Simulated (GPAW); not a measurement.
# Eigenchannels: Ge chain with one Se atom in line

The transmission of a Ge chain with one Se atom in line is taken apart here into eigenchannels, independent ways through the junction (PBE in GPAW, DZP basis). They are numbered by size at each energy, so that one number can stand for different waves at different energies. The atoms stand where they were built, without relaxation. Both spins are treated alike.

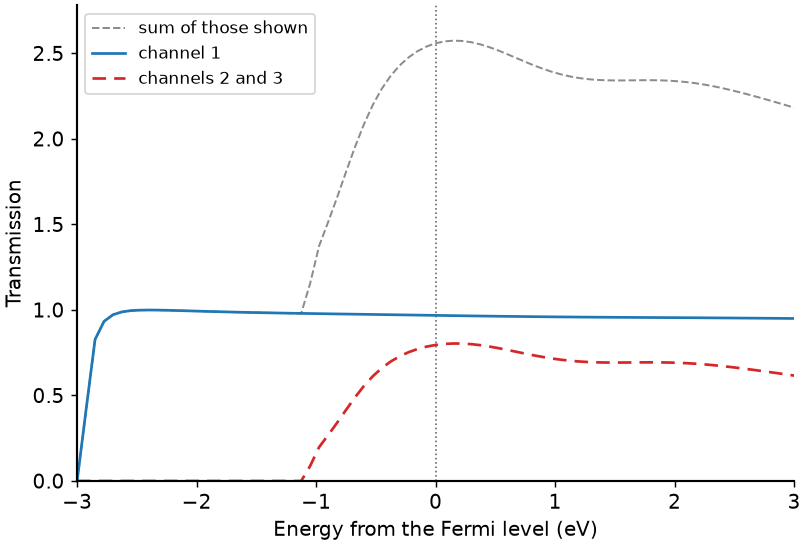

At the Fermi level channel 1, channel 2 and channel 3 pass 0.97, 0.80 and 0.80 of an electron wave for each spin. In this window channel 2 passes more than a tenth only from −0.97 eV on. The leads are straight, evenly spaced chains, which a free chain of such atoms needn't be.

Unless a measurement is named, the values are calculated.

Run time: 46 s on 1 thread of Arm Neoverse N1, shared host (GPAW, transmission, PBE, LCAO, Ge10Se, 11 atoms, k-mesh 1×1×3, basis dzp, transverse mesh 1×1).
